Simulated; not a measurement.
**PbS (rock salt): energy and pressure against volume**

The task, for PbS (rock salt): map energy and pressure against volume.

Program: an electronic-structure code. Level of theory: DFT HSE06, scalar-relativistic, plane waves, PAW. These are calculated values, not measurements.

### 1 The starting structure

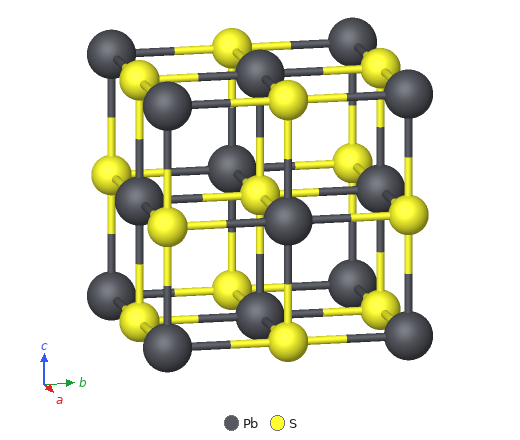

Start, viewed slightly off an axis; lead dark grey, sulfur yellow. Atoms on the faces are drawn again on the opposite ones. The cell drawn here is the conventional one.

As a file:

```xyz
2
Lattice="0.0000 3.0167 3.0167 3.0167 0.0000 3.0167 3.0167 3.0167 0.0000" Properties=species:S:1:pos:R:3 pbc="T T T"
Pb    0.0000    0.0000    0.0000
S     3.0167    3.0167    3.0167
```

### 2 Volume × 1.05

The input, input.yaml:

```yaml
crystal:
  lattice:
    - [0.0, 3.016664387, 3.016664387]
    - [3.016664387, 0.0, 3.016664387]
    - [3.016664387, 3.016664387, 0.0]
  atoms:
    - { symbol: Pb, position: [0.0, 0.0, 0.0] }
    - { symbol: S, position: [0.5, 0.5, 0.5] }
scf:
  occupations: { method: gaussian, width: 0.03 }
output:
  forces: true
  stress: true
  eigenvalues: true
  write_density: true
  write_potential: true
  elf: true
  volumetric_format: npy
hamiltonian:
  xc: hse06
basis:
  ecutwfc: 450
kpoints:
  mp_grid: { grid: [8, 8, 8] }
```

The run is started by

```sh
$ dft run input.yaml --threads 1 --pin off --max-ram 2867MiB --backend cpu --events-out ev --progress --plain --runs-dir out
```

What it wrote, shortened:

```text
Warning: output.stress: scf.convergence.dr2_threshold = 1e-7 eV (the SCF's general default) is looser than the 2e-10 eV advised for a printed stress (1e-10 eV for each atom of the cell: 2). What an SCF threshold leaves in a stress goes as its square root, and in the free energy as the [...]
Warning: output.stress: scf.exx.energy_threshold = 1e-6 eV is looser than the 2e-8 eV advised for a stress under a hybrid functional (1e-8 eV for each atom of the cell: 2). Every SCF of the exchange loop can meet its threshold on dr2 while the loop round them stops early: no threshold on [...]
Pseudopotentials: kind: paw
Pseudopotential: Pb, paw, valence charge 14, recommended cutoff 420 eV (normal), Pb.paw
Pseudopotential: S, paw, valence charge 6, recommended cutoff 420 eV (normal), S.paw
Functional definition: HSE06
[...]
Crystal: 2 atoms, lattice volume = 54.905 Å³
Basis set: ecut = 450 eV, 1243 PW (Γ), exchange–correlation on 60×60×60 points (8 copies of the dense FFT grid, shifted against one another)
Bands: 14, of which v1, the nominal top of the filled ones, is band 10 counted from 1 (9 counted from 0)
Symmetry: 48 space group operations
Space group: Fm-3m (ITA 225), of the structure as read, at distance tolerance 3.8e-5 Å
k-points: 29 of 512
[...]
SCF iter   1: F=—  HF=-12809.569960 eV  |F-HF|=—  |Δ(HF+E_count)|=         —  Δρ=7.79e-4  dr2=2.84e-4  ethr=1.77e-3  ⟨swp⟩=11.3  Hψ=1888  notcnv=0
[...]
SCF 1 stopped early in 3 iterations: F = -12809.570385 eV  dr2 = 4.01e-6
[...]
Frozen-core exchange: fock
[...]
SCF 2 stopped early in 6 iterations: F = -12813.679761 eV  dr2 = 1.75e-6
hybrid outer 1: dexx = +5.304e-3 eV, tail = 9.98e-6 eV
[...]
Frozen-core exchange: fock
[...]
SCF iter   4: F=-12813.679623 eV  HF=-12813.679623 eV  |F-HF|=1.20e-10  |Δ(HF+E_count)|=   2.84e-9  Δρ=8.06e-7  dr2=2.85e-10  ethr=4.16e-11  ⟨swp⟩=3.1  Hψ=917  notcnv=0  defer=1
[...]
hybrid outer 2: dexx = +7.942e-8 eV, tail = 2.71e-9 eV, Δε = 2.53e-3 eV (about 5.59e-5 eV left of the loop's levels)
hybrid SCF converged: 2 outer / 10 inner (+3 warm-up), last move |dexx| = 7.94e-8 eV, tail = 2.71e-9 eV
Stability not checked: this state was not tested for a lower state beside it, because the functional holds exact exchange (a hybrid, or Hartree-Fock), whose exchange loop this test does not read (fock_operator; see scf.lower_state_search)
Free energy (F): -12813.679623 eV
Frozen-core exchange: fock
[...]
E sigma→0 (E₀):  -12813.679623 eV
Fermi energy:    7.814387 eV
[...]
--- Forces (eV/Å), atoms counted from 1 ---
  atom   1  Pb    -0.00000000     0.00000000     0.00000000
  atom   2  S      0.00000000     0.00000000    -0.00000000
[...]
--- Stress (GPa, compression-positive) ---
       -1.729757      -0.000000       0.000000
       -0.000000      -1.729757       0.000000
        0.000000      -0.000000      -1.729757
  P = ⅓ Tr σ = -1.7298 GPa (-17.298 kbar)
--- Band table (eV; the first three rows and the last of 29) ---
  k-point 0: bands = ["-11.1616", "-11.1616", "-11.1616", "-11.1576", "-11.1576", "-7.2876", "0.8723", "5.0933", "5.0933", "5.0933", "13.2580", "13.2580", "13.2580", "14.9147"]
[...]
```

Run time: 2.6 min. Hardware: 1 thread of Intel Xeon at 2.30GHz, shared host; peak memory 2.2 GiB.

The maps below are laid out on this run's own conventional cell (a, b, c = 6.033, 6.033, 6.033 Å).

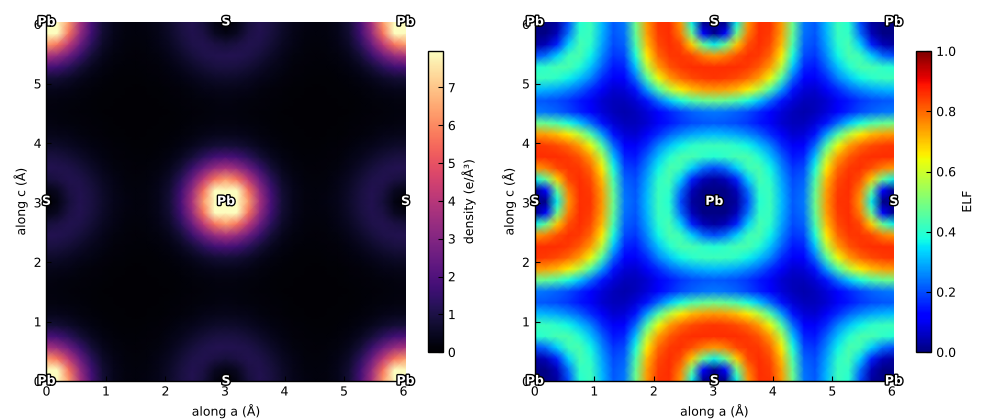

Density (left) and ELF (right) in a lattice plane of the grid's cell (edges 6.03 and 6.03 Å, at 0.000 of the third edge), which holds Pb and S. Only atoms in the plane are labelled; the density scale stops at 7.96 e/Å³. Both are smooth fields of the valence electrons: close to the nuclei they are not physical.

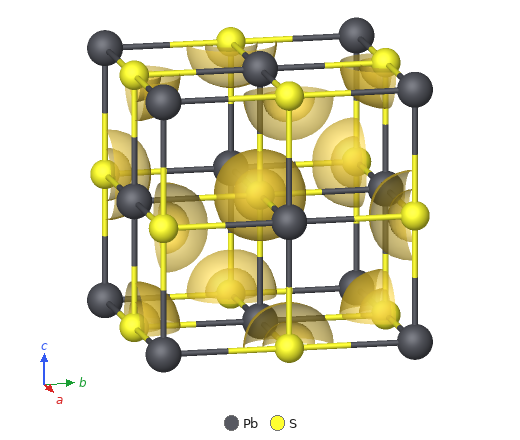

Surface of ELF = 0.80, drawn in one cell.

Outside the cores ELF peaks at 0.86 in the shell around S, 0.8 Å from S.

### 3 Volume × 1.02

The input, input.yaml:

```yaml
crystal:
  lattice:
    - [0.0, 2.987656202, 2.987656202]
    - [2.987656202, 0.0, 2.987656202]
    - [2.987656202, 2.987656202, 0.0]
  atoms:
    - { symbol: Pb, position: [0.0, 0.0, 0.0] }
    - { symbol: S, position: [0.5, 0.5, 0.5] }
scf:
  occupations: { method: gaussian, width: 0.03 }
output:
  forces: true
  stress: true
  eigenvalues: true
hamiltonian:
  xc: hse06
basis:
  ecutwfc: 450
kpoints:
  mp_grid: { grid: [8, 8, 8] }
```

The run is started by

```sh
$ dft run input.yaml --threads 1 --pin off --max-ram 2867MiB --backend cpu --events-out ev --progress --plain --runs-dir out
```

What it wrote, shortened:

```text
Warning: output.stress: scf.convergence.dr2_threshold = 1e-7 eV (the SCF's general default) is looser than the 2e-10 eV advised for a printed stress (1e-10 eV for each atom of the cell: 2). What an SCF threshold leaves in a stress goes as its square root, and in the free energy as the [...]
Warning: output.stress: scf.exx.energy_threshold = 1e-6 eV is looser than the 2e-8 eV advised for a stress under a hybrid functional (1e-8 eV for each atom of the cell: 2). Every SCF of the exchange loop can meet its threshold on dr2 while the loop round them stops early: no threshold on [...]
[... 4 set-up lines as earlier in the session ...]
[...]
Crystal: 2 atoms, lattice volume = 53.336 Å³
Basis set: ecut = 450 eV, 1139 PW (Γ), exchange–correlation on 60×60×60 points (8 copies of the dense FFT grid, shifted against one another)
Bands: 14, of which v1, the nominal top of the filled ones, is band 10 counted from 1 (9 counted from 0)
[...]
SCF iter   3: F=-12813.689228 eV  HF=-12813.689228 eV  |F-HF|=3.57e-9  |Δ(HF+E_count)|=   9.37e-8  Δρ=4.67e-6  dr2=6.76e-9  ethr=6.81e-11  ⟨swp⟩=4.1  Hψ=1368  notcnv=0  defer=2
[...]
hybrid outer 2: dexx = +8.188e-8 eV, tail = 1.96e-8 eV, Δε = 2.61e-3 eV (about 1.56e-4 eV left of the loop's levels)
hybrid SCF converged: 2 outer / 9 inner (+3 warm-up), last move |dexx| = 8.19e-8 eV, tail = 1.96e-8 eV
Stability not checked: this state was not tested for a lower state beside it, because the functional holds exact exchange (a hybrid, or Hartree-Fock), whose exchange loop this test does not read (fock_operator; see scf.lower_state_search)
Free energy (F): -12813.689228 eV
Frozen-core exchange: fock
[...]
E sigma→0 (E₀):  -12813.689228 eV
Fermi energy:    8.240828 eV
[...]
--- Forces (eV/Å), atoms counted from 1 ---
  atom   1  Pb     0.00000000    -0.00000000     0.00000000
  atom   2  S      0.00000000    -0.00000000     0.00000000
[...]
--- Stress (GPa, compression-positive) ---
       -0.195039       0.000000      -0.000000
       -0.000000      -0.195039       0.000000
       -0.000000      -0.000000      -0.195039
  P = ⅓ Tr σ = -0.1950 GPa (-1.950 kbar)
--- Band table (eV; the first three rows and the last of 29) ---
  k-point 0: bands = ["-10.7547", "-10.7547", "-10.7547", "-10.7523", "-10.7523", "-7.1131", "1.3716", "5.3859", "5.3859", "5.3859", "13.7925", "13.7925", "13.7925", "15.2884"]
[...]
```

It took 2.6 min on 1 thread of Intel Xeon at 2.30GHz, shared host; peak memory 2.1 GiB.

### 4 Volume × 0.99

input.yaml: that of step 3 with these lines changed.

```diff
@@ -2,5 +2,5 @@
   lattice:
-    - [0.0, 2.987656202, 2.987656202]
-    - [2.987656202, 0.0, 2.987656202]
-    - [2.987656202, 2.987656202, 0.0]
+    - [0.0, 2.9580735044, 2.9580735044]
+    - [2.9580735044, 0.0, 2.9580735044]
+    - [2.9580735044, 2.9580735044, 0.0]
   atoms:
```

The run is started by

```sh
$ dft run input.yaml --threads 1 --pin off --max-ram 2867MiB --backend cpu --events-out ev --progress --plain --runs-dir out
```

What it wrote, shortened:

```text
Warning: output.stress: scf.convergence.dr2_threshold = 1e-7 eV (the SCF's general default) is looser than the 2e-10 eV advised for a printed stress (1e-10 eV for each atom of the cell: 2). What an SCF threshold leaves in a stress goes as its square root, and in the free energy as the [...]
Warning: output.stress: scf.exx.energy_threshold = 1e-6 eV is looser than the 2e-8 eV advised for a stress under a hybrid functional (1e-8 eV for each atom of the cell: 2). Every SCF of the exchange loop can meet its threshold on dr2 while the loop round them stops early: no threshold on [...]
[... 4 set-up lines as earlier in the session ...]
[...]
Crystal: 2 atoms, lattice volume = 51.767 Å³
Basis set: ecut = 450 eV, 1139 PW (Γ), exchange–correlation on 60×60×60 points (8 copies of the dense FFT grid, shifted against one another)
Bands: 14, of which v1, the nominal top of the filled ones, is band 10 counted from 1 (9 counted from 0)
[...]
SCF iter   4: F=-12813.682546 eV  HF=-12813.682546 eV  |F-HF|=2.55e-11  |Δ(HF+E_count)|=   4.87e-9  Δρ=3.75e-7  dr2=1.69e-10  ethr=5.93e-11  ⟨swp⟩=3.0  Hψ=879  notcnv=0
[...]
hybrid outer 2: dexx = +8.381e-8 eV, tail = 2.41e-9 eV, Δε = 2.67e-3 eV (about 5.54e-5 eV left of the loop's levels)
hybrid SCF converged: 2 outer / 10 inner (+3 warm-up), last move |dexx| = 8.38e-8 eV, tail = 2.41e-9 eV
Stability not checked: this state was not tested for a lower state beside it, because the functional holds exact exchange (a hybrid, or Hartree-Fock), whose exchange loop this test does not read (fock_operator; see scf.lower_state_search)
Free energy (F): -12813.682546 eV
Frozen-core exchange: fock
[...]
E sigma→0 (E₀):  -12813.682546 eV
Fermi energy:    8.695310 eV
[...]
--- Forces (eV/Å), atoms counted from 1 ---
  atom   1  Pb    -0.00000000     0.00000000    -0.00000000
  atom   2  S      0.00000000    -0.00000000     0.00000000
[...]
--- Stress (GPa, compression-positive) ---
        1.602487      -0.000000       0.000000
       -0.000000       1.602487       0.000000
       -0.000000       0.000000       1.602487
  P = ⅓ Tr σ = 1.6025 GPa (16.025 kbar)
--- Band table (eV; the first three rows and the last of 29) ---
  k-point 0: bands = ["-10.3281", "-10.3281", "-10.3281", "-10.3276", "-10.3276", "-6.9300", "1.9022", "5.6969", "5.6969", "5.6969", "14.3570", "14.3570", "14.3570", "15.6836"]
[...]
```

Wall time 1.9 min (1 thread of Intel Xeon at 2.30GHz, shared host); peak memory 2.4 GiB.

### 5 Volume × 0.96

The input, input.yaml:

```yaml
crystal:
  lattice:
    - [0.0, 2.9278869746, 2.9278869746]
    - [2.9278869746, 0.0, 2.9278869746]
    - [2.9278869746, 2.9278869746, 0.0]
  atoms:
    - { symbol: Pb, position: [0.0, 0.0, 0.0] }
    - { symbol: S, position: [0.5, 0.5, 0.5] }
scf:
  occupations: { method: gaussian, width: 0.03 }
output:
  forces: true
  stress: true
  eigenvalues: true
  write_density: true
  write_potential: true
  elf: true
  volumetric_format: npy
hamiltonian:
  xc: hse06
basis:
  ecutwfc: 450
kpoints:
  mp_grid: { grid: [8, 8, 8] }
```

The run is started by

```sh
$ dft run input.yaml --threads 1 --pin off --max-ram 2867MiB --backend cpu --events-out ev --progress --plain --runs-dir out
```

What it wrote, shortened:

```text
Warning: output.stress: scf.convergence.dr2_threshold = 1e-7 eV (the SCF's general default) is looser than the 2e-10 eV advised for a printed stress (1e-10 eV for each atom of the cell: 2). What an SCF threshold leaves in a stress goes as its square root, and in the free energy as the [...]
Warning: output.stress: scf.exx.energy_threshold = 1e-6 eV is looser than the 2e-8 eV advised for a stress under a hybrid functional (1e-8 eV for each atom of the cell: 2). Every SCF of the exchange loop can meet its threshold on dr2 while the loop round them stops early: no threshold on [...]
[... 4 set-up lines as earlier in the session ...]
[...]
Crystal: 2 atoms, lattice volume = 50.199 Å³
Basis set: ecut = 450 eV, 1067 PW (Γ), exchange–correlation on 60×60×60 points (8 copies of the dense FFT grid, shifted against one another)
Bands: 14, of which v1, the nominal top of the filled ones, is band 10 counted from 1 (9 counted from 0)
[...]
SCF iter   4: F=-12813.656837 eV  HF=-12813.656837 eV  |F-HF|=2.20e-10  |Δ(HF+E_count)|=   4.79e-9  Δρ=7.61e-7  dr2=3.91e-10  ethr=5.82e-11  ⟨swp⟩=3.0  Hψ=855  notcnv=0
[...]
hybrid outer 2: dexx = +8.629e-8 eV, tail = 2.96e-9 eV, Δε = 2.76e-3 eV (about 6.43e-5 eV left of the loop's levels)
hybrid SCF converged: 2 outer / 10 inner (+4 warm-up), last move |dexx| = 8.63e-8 eV, tail = 2.96e-9 eV
Stability not checked: this state was not tested for a lower state beside it, because the functional holds exact exchange (a hybrid, or Hartree-Fock), whose exchange loop this test does not read (fock_operator; see scf.lower_state_search)
Free energy (F): -12813.656837 eV
Frozen-core exchange: fock
[...]
E sigma→0 (E₀):  -12813.656837 eV
Fermi energy:    9.180316 eV
[...]
--- Forces (eV/Å), atoms counted from 1 ---
  atom   1  Pb    -0.00000000     0.00000000    -0.00000000
  atom   2  S      0.00000000    -0.00000000    -0.00000000
[...]
--- Stress (GPa, compression-positive) ---
        3.701710       0.000000       0.000000
        0.000000       3.701710       0.000000
        0.000000      -0.000000       3.701710
  P = ⅓ Tr σ = 3.7017 GPa (37.017 kbar)
--- Band table (eV; the first three rows and the last of 29) ---
  k-point 0: bands = ["-9.8817", "-9.8817", "-9.8801", "-9.8801", "-9.8801", "-6.7375", "2.4672", "6.0280", "6.0280", "6.0280", "14.9543", "14.9543", "14.9543", "16.1024"]
[...]
```

It took 2.6 min on 1 thread of Intel Xeon at 2.30GHz, shared host; peak memory 2.3 GiB.

Axes a, b and c in the maps are those of this run's conventional cell (a, b, c = 5.856, 5.856, 5.856 Å).

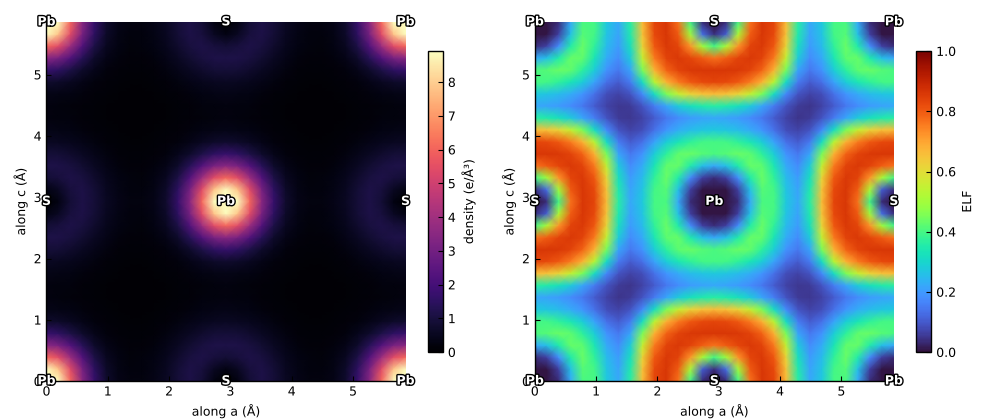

Density (left) and ELF (right) in a lattice plane of the grid's cell (edges 5.86 and 5.86 Å, at 0.000 of the third edge), which holds Pb and S. Only atoms in the plane are labelled; the density scale stops at 8.92 e/Å³. Both are smooth fields of the valence electrons: close to the nuclei they are not physical.

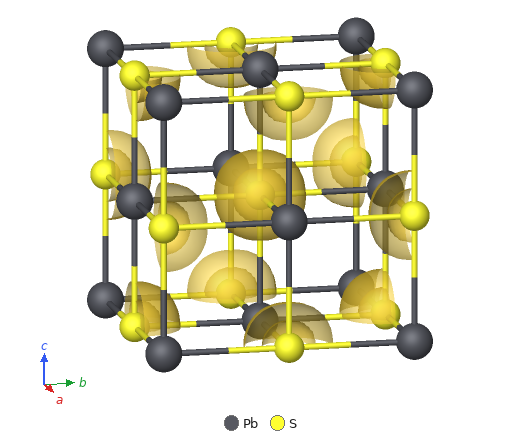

Surface of ELF = 0.80, drawn in one cell.

Outside the cores ELF peaks at 0.86 in the shell around S, 0.8 Å from S.

### 6 Volume × 0.93

The input, input.yaml:

```yaml
crystal:
  lattice:
    - [0.0, 2.8970648228, 2.8970648228]
    - [2.8970648228, 0.0, 2.8970648228]
    - [2.8970648228, 2.8970648228, 0.0]
  atoms:
    - { symbol: Pb, position: [0.0, 0.0, 0.0] }
    - { symbol: S, position: [0.5, 0.5, 0.5] }
scf:
  occupations: { method: gaussian, width: 0.03 }
output:
  forces: true
  stress: true
  eigenvalues: true
hamiltonian:
  xc: hse06
basis:
  ecutwfc: 450
kpoints:
  mp_grid: { grid: [8, 8, 8] }
```

The run is started by

```sh
$ dft run input.yaml --threads 1 --pin off --max-ram 2867MiB --backend cpu --events-out ev --progress --plain --runs-dir out
```

What it wrote, shortened:

```text
Warning: output.stress: scf.convergence.dr2_threshold = 1e-7 eV (the SCF's general default) is looser than the 2e-10 eV advised for a printed stress (1e-10 eV for each atom of the cell: 2). What an SCF threshold leaves in a stress goes as its square root, and in the free energy as the [...]
Warning: output.stress: scf.exx.energy_threshold = 1e-6 eV is looser than the 2e-8 eV advised for a stress under a hybrid functional (1e-8 eV for each atom of the cell: 2). Every SCF of the exchange loop can meet its threshold on dr2 while the loop round them stops early: no threshold on [...]
[... 4 set-up lines as earlier in the session ...]
[...]
Crystal: 2 atoms, lattice volume = 48.630 Å³
Basis set: ecut = 450 eV, 1067 PW (Γ), exchange–correlation on 60×60×60 points (8 copies of the dense FFT grid, shifted against one another)
Bands: 14, of which v1, the nominal top of the filled ones, is band 10 counted from 1 (9 counted from 0)
[...]
SCF iter   4: F=-12813.608873 eV  HF=-12813.608873 eV  |F-HF|=1.35e-10  |Δ(HF+E_count)|=   4.84e-9  Δρ=6.31e-7  dr2=2.84e-10  ethr=5.23e-11  ⟨swp⟩=3.0  Hψ=866  notcnv=0  defer=1
[...]
hybrid outer 2: dexx = +8.680e-8 eV, tail = 2.73e-9 eV, Δε = 2.77e-3 eV (about 6.19e-5 eV left of the loop's levels)
hybrid SCF converged: 2 outer / 10 inner (+5 warm-up), last move |dexx| = 8.68e-8 eV, tail = 2.73e-9 eV
Stability not checked: this state was not tested for a lower state beside it, because the functional holds exact exchange (a hybrid, or Hartree-Fock), whose exchange loop this test does not read (fock_operator; see scf.lower_state_search)
Free energy (F): -12813.608873 eV
Frozen-core exchange: fock
[...]
E sigma→0 (E₀):  -12813.608873 eV
Fermi energy:    9.698665 eV
[...]
--- Forces (eV/Å), atoms counted from 1 ---
  atom   1  Pb    -0.00000000     0.00000000     0.00000000
  atom   2  S      0.00000000    -0.00000000     0.00000000
[...]
--- Stress (GPa, compression-positive) ---
        6.157185      -0.000000      -0.000000
        0.000000       6.157185       0.000000
       -0.000000      -0.000000       6.157185
  P = ⅓ Tr σ = 6.1572 GPa (61.572 kbar)
--- Band table (eV; the first three rows and the last of 29) ---
  k-point 0: bands = ["-9.4132", "-9.4132", "-9.4092", "-9.4092", "-9.4092", "-6.5348", "3.0700", "6.3811", "6.3811", "6.3811", "15.5873", "15.5873", "15.5873", "16.5471"]
[...]
```

Wall time 2.5 min (1 thread of Intel Xeon at 2.30GHz, shared host); peak memory 2.3 GiB.

### 7 Volume × 0.89

input.yaml: that of step 6 with these lines changed.

```diff
@@ -2,5 +2,5 @@
   lattice:
-    - [0.0, 2.8970648228, 2.8970648228]
-    - [2.8970648228, 0.0, 2.8970648228]
-    - [2.8970648228, 2.8970648228, 0.0]
+    - [0.0, 2.8549197093, 2.8549197093]
+    - [2.8549197093, 0.0, 2.8549197093]
+    - [2.8549197093, 2.8549197093, 0.0]
   atoms:
```

The run is started by

```sh
$ dft run input.yaml --threads 1 --pin off --max-ram 2867MiB --backend cpu --events-out ev --progress --plain --runs-dir out
```

What it wrote, shortened:

```text
Warning: output.stress: scf.convergence.dr2_threshold = 1e-7 eV (the SCF's general default) is looser than the 2e-10 eV advised for a printed stress (1e-10 eV for each atom of the cell: 2). What an SCF threshold leaves in a stress goes as its square root, and in the free energy as the [...]
Warning: output.stress: scf.exx.energy_threshold = 1e-6 eV is looser than the 2e-8 eV advised for a stress under a hybrid functional (1e-8 eV for each atom of the cell: 2). Every SCF of the exchange loop can meet its threshold on dr2 while the loop round them stops early: no threshold on [...]
[... 4 set-up lines as earlier in the session ...]
[...]
Crystal: 2 atoms, lattice volume = 46.538 Å³
Basis set: ecut = 450 eV, 965 PW (Γ), exchange–correlation on 60×60×60 points (8 copies of the dense FFT grid, shifted against one another)
Bands: 14, of which v1, the nominal top of the filled ones, is band 10 counted from 1 (9 counted from 0)
[...]
SCF iter   4: F=-12813.503673 eV  HF=-12813.503673 eV  |F-HF|=9.09e-11  |Δ(HF+E_count)|=   4.82e-9  Δρ=6.14e-7  dr2=2.29e-10  ethr=5.02e-11  ⟨swp⟩=3.0  Hψ=865  notcnv=0
[...]
hybrid outer 2: dexx = +8.268e-8 eV, tail = 2.64e-9 eV, Δε = 2.76e-3 eV (about 5.99e-5 eV left of the loop's levels)
hybrid SCF converged: 2 outer / 10 inner (+3 warm-up), last move |dexx| = 8.27e-8 eV, tail = 2.64e-9 eV
Stability not checked: this state was not tested for a lower state beside it, because the functional holds exact exchange (a hybrid, or Hartree-Fock), whose exchange loop this test does not read (fock_operator; see scf.lower_state_search)
Free energy (F): -12813.503673 eV
Frozen-core exchange: fock
[...]
E sigma→0 (E₀):  -12813.503673 eV
Fermi energy:    10.447204 eV
[...]
--- Forces (eV/Å), atoms counted from 1 ---
  atom   1  Pb    -0.00000000    -0.00000000    -0.00000000
  atom   2  S      0.00000000    -0.00000000    -0.00000000
[...]
--- Stress (GPa, compression-positive) ---
       10.094507      -0.000000      -0.000000
       -0.000000      10.094507       0.000000
        0.000000       0.000000      10.094507
  P = ⅓ Tr σ = 10.0945 GPa (100.945 kbar)
--- Band table (eV; the first three rows and the last of 29) ---
  k-point 0: bands = ["-8.7502", "-8.7502", "-8.7425", "-8.7425", "-8.7425", "-6.2469", "3.9396", "6.8901", "6.8901", "6.8901", "16.4929", "16.4929", "16.4929", "17.1848"]
[...]
```

Run time: 3 min. Hardware: 1 thread of Intel Xeon at 2.30GHz, shared host; peak memory 2.3 GiB.

(Part 1 of 2 ends here.)
